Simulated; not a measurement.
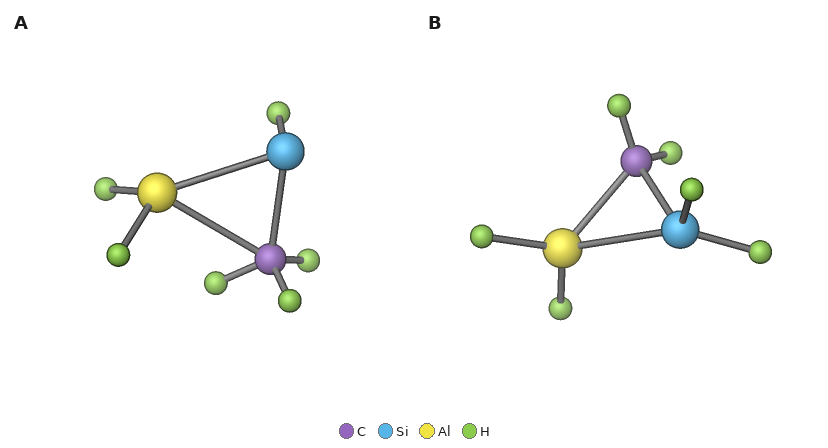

2 stationary structures of one formula. The species has charge −1 and is a spin singlet. Geometries: PBE0-D4/def2-TZVPD. Electronic energies: PBE-D4/def2-TZVPPD, without zero-point energy. No frequency run is at hand to confirm each as a minimum. Each is one conformer, not always the lowest.

### Rank them by energy, lowest first.

B is lowest; A lies 11.1 kcal/mol above it.

Give E(B) − E(A) in kcal/mol at these levels too: PBE0-D4/def2-TZVPD; RHF-CCSD(T) (frozen core)/def2-TZVPPD; PBE-D4/def2-TZVPPD; ωB97M-V/def2-TZVPPD; B3LYP-D4/def2-TZVPPD; PBE0-D4/def2-TZVPPD; r2SCAN-D4/def2-TZVPPD.

```json
{"level": "PBE0-D4/def2-TZVPD", "E(B) − E(A) (kcal/mol)": "−12.9"}
{"level": "RHF-CCSD(T) (frozen core)/def2-TZVPPD", "E(B) − E(A) (kcal/mol)": "−13.9"}
{"level": "PBE-D4/def2-TZVPPD", "E(B) − E(A) (kcal/mol)": "−11.1"}
{"level": "ωB97M-V/def2-TZVPPD", "E(B) − E(A) (kcal/mol)": "−13.6"}
{"level": "B3LYP-D4/def2-TZVPPD", "E(B) − E(A) (kcal/mol)": "−13.5"}
{"level": "PBE0-D4/def2-TZVPPD", "E(B) − E(A) (kcal/mol)": "−12.8"}
{"level": "r2SCAN-D4/def2-TZVPPD", "E(B) − E(A) (kcal/mol)": "−14.3"}
```

Cost: 14 timed runs behind this (inputs of 9 atoms) needed 2.6 to 82 s of wall time each (median 5.2 s), on 2 threads of Arm Neoverse V2. For example: PBE-D4/def2-TZVPPD (2 runs), 2.6 to 2.7 s each; PBE0-D4/def2-TZVPD relaxation, 82 s. Each time covers all that its run computed. The hosts were shared with other jobs. The program was a development build.
